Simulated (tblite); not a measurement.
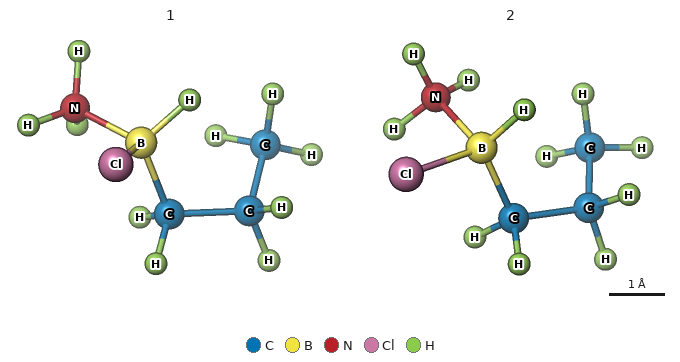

Two geometries of C3H11BClN, drawn at one scale. One is the start of a relaxation, the other its converged end. The picture is a ball-and-stick view, seen from a free direction.

Method: GFN2-xTB geometry optimisation, gas phase in tblite 0.8.0. 

### Which of the two is the end point?

Structure 2 is the relaxed one. Over 130 geometry steps the energy falls by 15.6 kcal/mol. The atom that moves furthest after the best rigid fit is an H atom (1.25 Å). Largest moves by element: H 1.25 Å, Cl 0.97 Å, N 0.43 Å, C 0.41 Å, B 0.33 Å. Near-neighbour distances that change, for instance: B–N 1.533 → 1.639 Å, C–C 1.488 → 1.534 Å, C–H 1.122 → 1.092 Å, B–C 1.591 → 1.620 Å. Among the angles between lasting bonds that change: N–B–Cl 109.3° → 100.1°, C–B–H 108.6° → 117.2°, H–N–H 114.8° → 110.4°. Groups turn about B–C by about 45°, B–N by about 35°, C–C by about 20°. The run took 0.79 s on 1 thread of Arm Neoverse V1, on a shared host.
